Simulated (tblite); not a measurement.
# Geometry relaxation of C₅H₉Ge (part 1 of 2)

The run: geometry relaxation of C₅H₉Ge, multiplicity 2. Method and program: GFN2-xTB geometry optimisation, gas phase (tblite 0.8.0).

It belongs to a series of runs on one base structure; here: H removed from sp3 C.

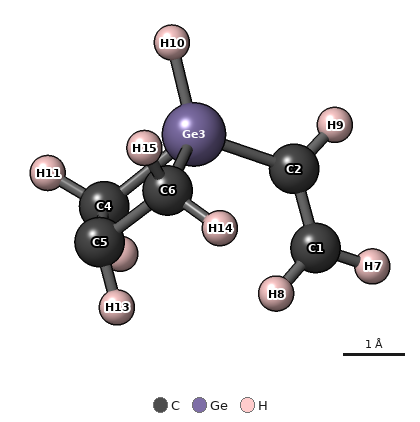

Fig. 1: The structure as given in the input (ball-and-stick view, seen at a tilt; atoms are numbered from 1 in the order of the input). Sticks mark near contacts. Bond lengths as drawn: C–C 1.35 to 1.54 Å, C–Ge 1.91 to 1.94 Å, C–H 1.08 to 1.12 Å and Ge–H 1.56 Å.

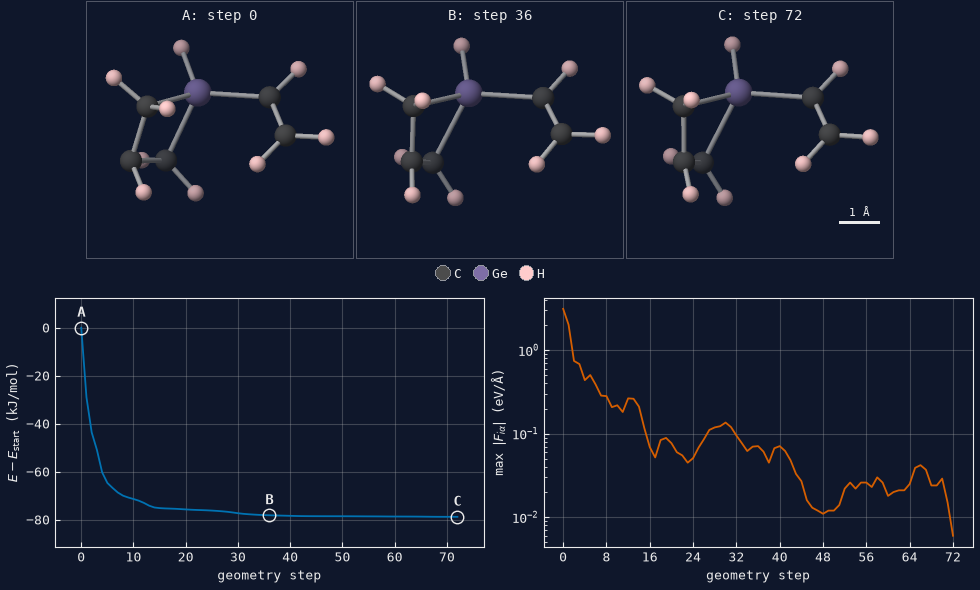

Fig. 2: Frames of the relaxation (ball-and-stick view, seen at a tilt) above the curves, on which the letters mark them (steps are counted from 0).

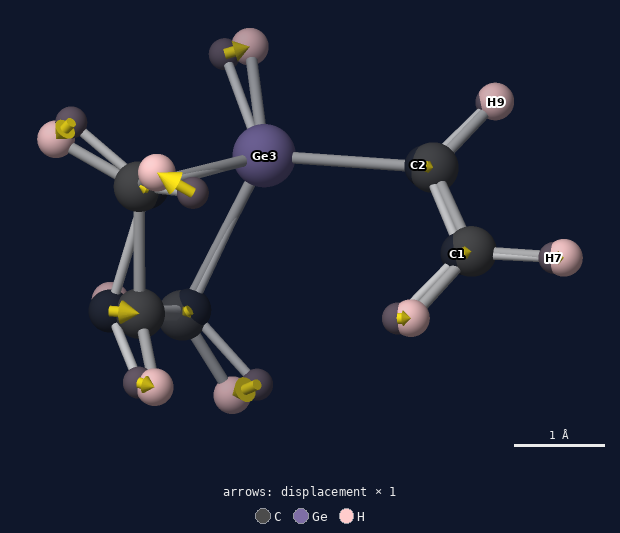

Fig. 3: Start (faint) and end (solid) with the displacements as yellow arrows, at true length (ball-and-stick view, seen at a tilt). The two geometries are laid on each other by the best rigid fit. H14 moves most after the best rigid fit: 0.47 Å. Largest moves by element: H 0.47 Å, C 0.35 Å, Ge 0.02 Å. Among the contacts that change: Ge3–C4 1.928 → 2.035 Å, Ge3–C6 1.936 → 2.035 Å, C2–Ge3 1.909 → 1.978 Å, C4–C5 1.539 → 1.481 Å. Among the angles that change: C4–C5–H13 110.9° → 122.5°, Ge3–C6–H14 111.2° → 122.8°, C4–C5–C6 96.5° → 107.5°. After 72 geometry steps the energy has fallen by 78.8 kJ/mol. The largest force component goes from 3.1 to 0.006 eV/Å. (Atoms are counted from 1 in the order of the input.)

The input and output of the run follow.

### Input file
```
{"job": {"kind": "relax", "xc": "GFN2-xTB", "basis": "xTB"}, "charge": 0, "multiplicity": 2}
C      2.226700    -0.292000     0.207100
C      1.663900     0.450900    -0.767900
Ge    -0.231600     0.650500    -0.879000
C     -1.202000    -0.974100    -0.509500
C     -1.712000    -0.525600     0.871800
C     -1.092200     0.869700     0.841500
H      3.297200    -0.392400     0.259200
H      1.606800    -0.783700     0.952000
H      2.306300     0.935400    -1.488400
H     -0.835800     1.518400    -2.019400
H     -2.041300    -1.138100    -1.214500
H     -0.524700    -1.860100    -0.429000
H     -1.256700    -1.136000     1.680100
H     -0.339700     1.016200     1.653800
H     -1.869300     1.669000     0.820300
```

The first line tells a small driver script what to run in tblite; the rest is the geometry in Å.

Launch command:
```bash
OMP_NUM_THREADS=1 python <driver script> task.json out
```

### Output
```
step      E/eV     max force
  0    -463.13846    3.242
  1    -463.43917    2.121
  2    -463.59069    0.840
  3    -463.66618    0.749
  4    -463.76300    0.555
  5    -463.80877    0.525
  6    -463.83046    0.388
  7    -463.85016    0.302
  8    -463.86382    0.301
  9    -463.87176    0.215
 10    -463.87821    0.260
 11    -463.88534    0.255
 12    -463.89503    0.310
 13    -463.90700    0.284
 14    -463.91482    0.250
 15    -463.91748    0.129
 16    -463.91881    0.076
 17    -463.91960    0.069
 18    -463.92045    0.110
 19    -463.92170    0.119
 20    -463.92315    0.095
 21    -463.92445    0.095
 22    -463.92538    0.069
 23    -463.92613    0.063
 24    -463.92701    0.078
 25    -463.92815    0.088
 26    -463.92960    0.098
 27    -463.93134    0.125
 28    -463.93348    0.132
 29    -463.93634    0.148
 30    -463.93961    0.168
 31    -463.94216    0.143
 32    -463.94390    0.106
 33    -463.94541    0.087
 34    -463.94668    0.073
 35    -463.94768    0.078
 36    -463.94843    0.077
 37    -463.94908    0.066
 38    -463.94969    0.059
 39    -463.95026    0.067
 40    -463.95086    0.082
 41    -463.95147    0.064
 42    -463.95192    0.048
 43    -463.95220    0.040
 44    -463.95235    0.028
 45    -463.95244    0.022
 46    -463.95250    0.019
 47    -463.95255    0.016
 48    -463.95258    0.012
 49    -463.95261    0.014
 50    -463.95265    0.017
 51    -463.95271    0.019
 52    -463.95281    0.024
 53    -463.95295    0.028
 54    -463.95308    0.029
 55    -463.95319    0.034
 56    -463.95328    0.033
 57    -463.95340    0.031
 58    -463.95356    0.035
 59    -463.95373    0.030
 60    -463.95385    0.019
 61    -463.95390    0.022
 62    -463.95395    0.023
 63    -463.95401    0.022
 64    -463.95412    0.033
 65    -463.95431    0.045
 66    -463.95456    0.051
 67    -463.95481    0.042
 68    -463.95499    0.027
 69    -463.95507    0.027
 70    -463.95511    0.030
 71    -463.95513    0.015
 72    -463.95516    0.007
```

### Trajectory as extended XYZ (Å, eV, eV/Å), 32 of the 73 frames kept, from step=0 to step=72
```
15
Properties=species:S:1:pos:R:3:forces:R:3 step=0 energy=-463.13846
C     2.2267   -0.2920    0.2071   -0.7260   0.8090  -0.9890
C     1.6639    0.4509   -0.7679    1.3720  -0.7380   0.9050
Ge   -0.2316    0.6505   -0.8790   -0.5530   0.8520  -1.0140
C    -1.2020   -0.9741   -0.5095   -1.1370  -1.9290  -0.1330
C    -1.7120   -0.5256    0.8718    3.1270   0.2460  -0.8190
C    -1.0922    0.8697    0.8415   -0.8760   1.1670   1.6150
H     3.2972   -0.3924    0.2592   -0.0140  -0.1460   0.1880
H     1.6068   -0.7837    0.9520    0.2940   0.0720  -0.1610
H     2.3063    0.9354   -1.4884   -0.0190   0.0040  -0.0200
H    -0.8358    1.5184   -2.0194    0.3810  -0.1980   0.2300
H    -2.0413   -1.1381   -1.2145    0.4890  -0.4380   0.3060
H    -0.5247   -1.8601   -0.4290   -0.9560   0.1910  -0.2400
H    -1.2567   -1.1360    1.6801   -1.0090   0.2030  -0.2580
H    -0.3397    1.0162    1.6538   -0.9800   0.2390  -0.1150
H    -1.8693    1.6690    0.8203    0.6050  -0.3340   0.5050
15
Properties=species:S:1:pos:R:3:forces:R:3 step=2 energy=-463.59069
C     2.2242   -0.2874    0.2036   -0.1200   0.4840  -0.6240
C     1.6911    0.4491   -0.7674   -0.1290  -0.3570   0.5230
Ge   -0.2510    0.6733   -0.9056   -0.0520  -0.1990   0.2550
C    -1.2319   -1.0263   -0.5111    0.3500   0.4910  -0.0640
C    -1.6048   -0.5149    0.8425    0.7230   0.1070  -0.0530
C    -1.1142    0.9000    0.8850    0.3930  -0.2560  -0.5020
H     3.2910   -0.3976    0.2663    0.1410  -0.1470   0.1810
H     1.6185   -0.7792    0.9434   -0.0070  -0.0550   0.0550
H     2.3063    0.9347   -1.4882    0.3570   0.1890  -0.3080
H    -0.8228    1.5143   -2.0152    0.0910   0.2160  -0.3130
H    -2.0324   -1.1582   -1.2085   -0.4960  -0.5330  -0.2080
H    -0.5574   -1.8617   -0.4387   -0.2120  -0.7440  -0.2210
H    -1.2915   -1.1313    1.6742   -0.3550  -0.1230   0.1640
H    -0.3731    1.0283    1.6565   -0.1810   0.4560   0.6300
H    -1.8564    1.6648    0.8415   -0.5020   0.4690   0.4840
15
Properties=species:S:1:pos:R:3:forces:R:3 step=5 energy=-463.80877
C     2.2307   -0.2728    0.1877    0.0780  -0.1220   0.1450
C     1.6930    0.4546   -0.7727    0.1010   0.1860  -0.2600
Ge   -0.2594    0.6743   -0.9087    0.2730   0.0720  -0.1690
C    -1.2173   -1.0318   -0.5396    0.1400  -0.1540  -0.1440
C    -1.4776   -0.5072    0.8268   -0.5040  -0.1020   0.1080
C    -1.0927    0.9274    0.8772    0.0840   0.1870   0.1600
H     3.2967   -0.4143    0.2876    0.0140   0.0220  -0.0250
H     1.6305   -0.7759    0.9346   -0.0220   0.0660  -0.0860
H     2.3279    0.9428   -1.5035   -0.0640  -0.0480   0.0700
H    -0.8017    1.5349   -2.0462    0.1250   0.1040  -0.1530
H    -2.0676   -1.2242   -1.2084    0.0260  -0.0050   0.3850
H    -0.6084   -1.9359   -0.4742   -0.1300  -0.1550  -0.2800
H    -1.3528   -1.1418    1.6893   -0.0880  -0.0240   0.0570
H    -0.4192    1.0895    1.7201   -0.0670   0.3460   0.0830
H    -1.8864    1.6883    0.9079    0.0340  -0.3740   0.1070
15
Properties=species:S:1:pos:R:3:forces:R:3 step=7 energy=-463.85016
C     2.2349   -0.2707    0.1847    0.0040   0.0340  -0.0650
C     1.7001    0.4609   -0.7810    0.1490  -0.0880   0.0990
Ge   -0.2467    0.6777   -0.9172   -0.0100   0.0550  -0.0330
C    -1.2044   -1.0382   -0.5512   -0.0780  -0.0410   0.2660
C    -1.4727   -0.5092    0.8273   -0.1510   0.0490  -0.0610
C    -1.0810    0.9387    0.8818   -0.0770  -0.2560   0.1150
H     3.2998   -0.4175    0.2920    0.0060   0.0440  -0.0530
H     1.6311   -0.7715    0.9279   -0.0600   0.0540  -0.0630
H     2.3331    0.9442   -1.5065    0.0740   0.0470  -0.0670
H    -0.7876    1.5472   -2.0647    0.1670   0.0160  -0.0430
H    -2.0775   -1.2421   -1.1858    0.0420   0.1430   0.2630
H    -0.6289   -1.9671   -0.5013   -0.0050   0.0130  -0.1660
H    -1.3750   -1.1460    1.6966   -0.0780   0.0580  -0.0710
H    -0.4346    1.1279    1.7435    0.0120   0.1580  -0.0590
H    -1.8951    1.6737    0.9320    0.0050  -0.2860  -0.0630
15
Properties=species:S:1:pos:R:3:forces:R:3 step=9 energy=-463.87176
C     2.2387   -0.2706    0.1830    0.0130   0.0520  -0.0760
C     1.7102    0.4619   -0.7835    0.0210  -0.0410   0.0430
Ge   -0.2386    0.6809   -0.9215   -0.1220  -0.0380   0.1090
C    -1.2004   -1.0412   -0.5419   -0.0750   0.0480   0.1680
C    -1.4925   -0.5101    0.8286    0.2080  -0.0240   0.0470
C    -1.0785    0.9289    0.8889   -0.0480  -0.1620  -0.0190
H     3.3024   -0.4154    0.2897    0.0480   0.0090  -0.0140
H     1.6266   -0.7661    0.9212   -0.0440   0.0250  -0.0290
H     2.3388    0.9468   -1.5105    0.1120   0.0470  -0.0710
H    -0.7711    1.5540   -2.0760    0.1700  -0.0150   0.0000
H    -2.0799   -1.2381   -1.1581   -0.0970   0.1350   0.0400
H    -0.6358   -1.9787   -0.5231    0.0290   0.0660  -0.0060
H    -1.3868   -1.1451    1.6967   -0.1050   0.0030  -0.0090
H    -0.4382    1.1537    1.7486    0.0050  -0.0300  -0.0760
H    -1.8993    1.6470    0.9361   -0.1170  -0.0760  -0.1090
15
Properties=species:S:1:pos:R:3:forces:R:3 step=12 energy=-463.89503
C     2.2474   -0.2661    0.1748    0.0210  -0.0200   0.0340
C     1.7230    0.4658   -0.7916   -0.0690   0.1190  -0.1510
Ge   -0.2430    0.6795   -0.9138    0.1760  -0.0340  -0.0390
C    -1.2066   -1.0439   -0.5208    0.0350  -0.0080  -0.2650
C    -1.4693   -0.5189    0.8406    0.0710  -0.1430   0.1680
C    -1.0828    0.9113    0.8965    0.0020   0.2590  -0.0350
H     3.3117   -0.4134    0.2871   -0.0170  -0.0050   0.0040
H     1.6187   -0.7550    0.9069    0.0610   0.0250  -0.0430
H     2.3589    0.9539   -1.5216   -0.0780  -0.0550   0.0800
H    -0.7236    1.5598   -2.0893    0.1030  -0.0220   0.0280
H    -2.1011   -1.2167   -1.1213   -0.1250   0.0890  -0.0160
H    -0.6450   -1.9840   -0.5481   -0.0080   0.0550   0.0800
H    -1.4220   -1.1498    1.7045   -0.0520  -0.1720   0.2520
H    -0.4465    1.1791    1.7462   -0.0020  -0.0840  -0.0110
H    -1.9240    1.6064    0.9279   -0.1200  -0.0050  -0.0840
15
Properties=species:S:1:pos:R:3:forces:R:3 step=14 energy=-463.91482
C     2.2573   -0.2577    0.1622   -0.0080  -0.0140   0.0290
C     1.7331    0.4747   -0.8059   -0.0240   0.0290  -0.0220
Ge   -0.2378    0.6753   -0.9075    0.2110   0.0180  -0.1320
C    -1.2128   -1.0463   -0.5146    0.0290   0.0260  -0.1220
C    -1.4205   -0.5382    0.8643   -0.0230  -0.0700   0.0490
C    -1.0883    0.9079    0.9014   -0.0190   0.0800  -0.0160
H     3.3209   -0.4125    0.2857   -0.0740   0.0170  -0.0230
H     1.6157   -0.7408    0.8872    0.1000   0.0010  -0.0140
H     2.3782    0.9596   -1.5310   -0.1580  -0.0380   0.0610
H    -0.6595    1.5644   -2.1021    0.0290  -0.0360   0.0580
H    -2.1376   -1.1886   -1.0834    0.0090   0.0510   0.0240
H    -0.6587   -1.9886   -0.5705   -0.0530   0.0130   0.0240
H    -1.4709   -1.1680    1.7323    0.0120  -0.0560   0.1020
H    -0.4592    1.2028    1.7455   -0.0290  -0.0010   0.0240
H    -1.9644    1.5640    0.9145   -0.0030  -0.0190  -0.0410
15
Properties=species:S:1:pos:R:3:forces:R:3 step=16 energy=-463.91881
C     2.2581   -0.2562    0.1604   -0.0040   0.0050  -0.0020
C     1.7329    0.4760   -0.8072   -0.0160  -0.0310   0.0500
Ge   -0.2287    0.6746   -0.9108    0.0100  -0.0070   0.0000
C    -1.2125   -1.0440   -0.5170    0.0230   0.0290   0.0350
C    -1.4147   -0.5436    0.8697    0.0060   0.0260  -0.0380
C    -1.0898    0.9083    0.9004    0.0220  -0.0540  -0.0190
H     3.3195   -0.4113    0.2840   -0.0010   0.0150  -0.0240
H     1.6194   -0.7391    0.8844    0.0410  -0.0320   0.0380
H     2.3742    0.9594   -1.5305   -0.0690   0.0200  -0.0240
H    -0.6483    1.5629   -2.1007    0.0190  -0.0170   0.0250
H    -2.1429   -1.1801   -1.0775    0.0240   0.0420   0.0070
H    -0.6621   -1.9872   -0.5717   -0.0490  -0.0160  -0.0150
H    -1.4766   -1.1732    1.7409    0.0290   0.0110  -0.0110
H    -0.4618    1.2046    1.7450   -0.0500   0.0240   0.0130
H    -1.9711    1.5571    0.9085    0.0150  -0.0140  -0.0340
15
Properties=species:S:1:pos:R:3:forces:R:3 step=19 energy=-463.92170
C     2.2584   -0.2571    0.1623    0.0310  -0.0180   0.0200
C     1.7291    0.4735   -0.8026   -0.0080   0.0050  -0.0130
Ge   -0.2227    0.6728   -0.9116   -0.0890  -0.0180   0.0770
C    -1.2091   -1.0396   -0.5161   -0.0280  -0.0480  -0.0070
C    -1.4167   -0.5439    0.8692    0.0370  -0.0140   0.0370
C    -1.0877    0.9045    0.8968   -0.0090   0.0500   0.0170
H     3.3194   -0.4079    0.2788    0.0650   0.0040  -0.0090
H     1.6283   -0.7442    0.8903    0.0130  -0.0230   0.0320
H     2.3588    0.9612   -1.5322   -0.0030   0.0090  -0.0100
H    -0.6426    1.5590   -2.0951    0.0070   0.0110  -0.0190
H    -2.1400   -1.1679   -1.0756   -0.0100   0.0330  -0.0310
H    -0.6698   -1.9878   -0.5727   -0.0140  -0.0400  -0.0200
H    -1.4707   -1.1737    1.7425    0.0280   0.0300  -0.0540
H    -0.4694    1.2065    1.7460   -0.0230   0.0180   0.0190
H    -1.9697    1.5524    0.8981    0.0020   0.0020  -0.0390
15
Properties=species:S:1:pos:R:3:forces:R:3 step=21 energy=-463.92445
C     2.2637   -0.2571    0.1627    0.0450  -0.0160   0.0060
C     1.7272    0.4721   -0.8000    0.0030   0.0030  -0.0110
Ge   -0.2226    0.6693   -0.9062   -0.0030  -0.0020   0.0200
C    -1.2087   -1.0400   -0.5135   -0.0500  -0.0590  -0.0300
C    -1.4000   -0.5477    0.8735    0.0040  -0.0250   0.0360
C    -1.0868    0.9029    0.8962   -0.0510   0.0600   0.0540
H     3.3266   -0.4038    0.2724    0.0510   0.0040  -0.0060
H     1.6402   -0.7491    0.8955    0.0330   0.0120  -0.0140
H     2.3451    0.9659   -1.5378    0.0130  -0.0330   0.0490
H    -0.6214    1.5571   -2.0941   -0.0250   0.0220  -0.0290
H    -2.1453   -1.1481   -1.0673   -0.0380   0.0150  -0.0360
H    -0.6860   -1.9962   -0.5828    0.0030  -0.0320  -0.0160
H    -1.4742   -1.1749    1.7450    0.0370   0.0050  -0.0120
H    -0.4857    1.2191    1.7514    0.0140   0.0210   0.0200
H    -1.9765    1.5386    0.8831   -0.0350   0.0250  -0.0310
15
Properties=species:S:1:pos:R:3:forces:R:3 step=23 energy=-463.92613
C     2.2702   -0.2571    0.1620    0.0330   0.0000  -0.0130
C     1.7271    0.4710   -0.7987    0.0140  -0.0240   0.0310
Ge   -0.2233    0.6671   -0.9016    0.0390   0.0060  -0.0270
C    -1.2120   -1.0439   -0.5127   -0.0240   0.0100   0.0040
C    -1.3846   -0.5513    0.8778   -0.0360   0.0100  -0.0230
C    -1.0894    0.9044    0.8995   -0.0390  -0.0210   0.0170
H     3.3346   -0.4013    0.2684    0.0240   0.0090  -0.0120
H     1.6496   -0.7506    0.8967    0.0440   0.0160  -0.0210
H     2.3395    0.9671   -1.5391    0.0260  -0.0320   0.0450
H    -0.6073    1.5578   -2.0963   -0.0350   0.0100  -0.0090
H    -2.1528   -1.1355   -1.0628   -0.0320   0.0000  -0.0100
H    -0.6974   -2.0046   -0.5916   -0.0170   0.0020  -0.0100
H    -1.4771   -1.1761    1.7468    0.0440  -0.0260   0.0360
H    -0.4963    1.2303    1.7568    0.0040   0.0190   0.0020
H    -1.9852    1.5307    0.8729   -0.0450   0.0200  -0.0110
15
Properties=species:S:1:pos:R:3:forces:R:3 step=26 energy=-463.92960
C     2.2858   -0.2613    0.1642    0.0100   0.0030   0.0100
C     1.7255    0.4630   -0.7880    0.0400   0.0040  -0.0090
Ge   -0.2216    0.6640   -0.8967   -0.0420   0.0040  -0.0020
C    -1.2212   -1.0463   -0.5133    0.0040   0.0700   0.0040
C    -1.3881   -0.5521    0.8783   -0.0520   0.0160  -0.0090
C    -1.1003    0.9057    0.9041    0.0160  -0.0200  -0.0830
H     3.3526   -0.3946    0.2580    0.0180   0.0000  -0.0080
H     1.6750   -0.7561    0.9033    0.0290  -0.0330   0.0380
H     2.3296    0.9614   -1.5296    0.0820   0.0220  -0.0390
H    -0.6101    1.5582   -2.0959    0.0030  -0.0190   0.0240
H    -2.1609   -1.1172   -1.0705   -0.0040  -0.0230   0.0300
H    -0.7133   -2.0118   -0.5983   -0.0670   0.0550   0.0080
H    -1.4529   -1.1783    1.7487    0.0490  -0.0370   0.0370
H    -0.5085    1.2402    1.7617   -0.0860  -0.0160  -0.0450
H    -1.9959    1.5332    0.8521    0.0010  -0.0250   0.0420
15
Properties=species:S:1:pos:R:3:forces:R:3 step=28 energy=-463.93348
C     2.3051   -0.2672    0.1691   -0.0060   0.0060   0.0220
C     1.7260    0.4526   -0.7743    0.0510   0.0560  -0.0800
Ge   -0.2205    0.6603   -0.8915   -0.0420  -0.0040   0.0240
C    -1.2320   -1.0414   -0.5136   -0.0430   0.0100  -0.0170
C    -1.4077   -0.5519    0.8789    0.0080  -0.0290   0.0690
C    -1.1130    0.9044    0.9015   -0.0080   0.0530  -0.0640
H     3.3757   -0.3852    0.2430   -0.0030  -0.0170   0.0140
H     1.7104   -0.7672    0.9168    0.0340  -0.0470   0.0480
H     2.3210    0.9554   -1.5197    0.0990   0.0340  -0.0610
H    -0.6169    1.5555   -2.0908    0.0340  -0.0300   0.0340
H    -2.1681   -1.0935   -1.0787   -0.0060  -0.0340   0.0320
H    -0.7369   -2.0127   -0.6035   -0.0690   0.0510   0.0220
H    -1.4120   -1.1832    1.7527    0.0440   0.0300  -0.0690
H    -0.5293    1.2477    1.7616   -0.1190  -0.0380  -0.0440
H    -2.0063    1.5345    0.8266    0.0260  -0.0410   0.0690
15
Properties=species:S:1:pos:R:3:forces:R:3 step=30 energy=-463.93961
C     2.3360   -0.2712    0.1725   -0.0230   0.0280  -0.0150
C     1.7356    0.4434   -0.7632    0.0310   0.0530  -0.0610
Ge   -0.2187    0.6538   -0.8817    0.0880  -0.0280   0.0120
C    -1.2521   -1.0346   -0.5106   -0.0750  -0.0610   0.0030
C    -1.4145   -0.5579    0.8886    0.0580   0.0000   0.0020
C    -1.1328    0.9023    0.8953   -0.0580   0.0310   0.0490
H     3.4114   -0.3725    0.2216   -0.0530  -0.0260   0.0330
H     1.7658   -0.7828    0.9338    0.0480  -0.0010  -0.0170
H     2.3213    0.9526   -1.5153    0.0470  -0.0020  -0.0120
H    -0.5999    1.5513   -2.0858    0.0260  -0.0230   0.0270
H    -2.1911   -1.0538   -1.0718   -0.0320  -0.0170   0.0200
H    -0.7866   -2.0159   -0.6208   -0.0260   0.0070   0.0420
H    -1.3679   -1.1928    1.7612    0.0400   0.0910  -0.1360
H    -0.5780    1.2695    1.7613   -0.0580  -0.0370   0.0100
H    -2.0330    1.5166    0.7931   -0.0110  -0.0160   0.0420
```

Time and hardware: the GFN2-xTB geometry optimisation behind this (15 atoms in its input) took 0.33 s on one thread of Arm Neoverse V2, with a peak memory of 0.18 GiB. The host was shared, so the time is rough.
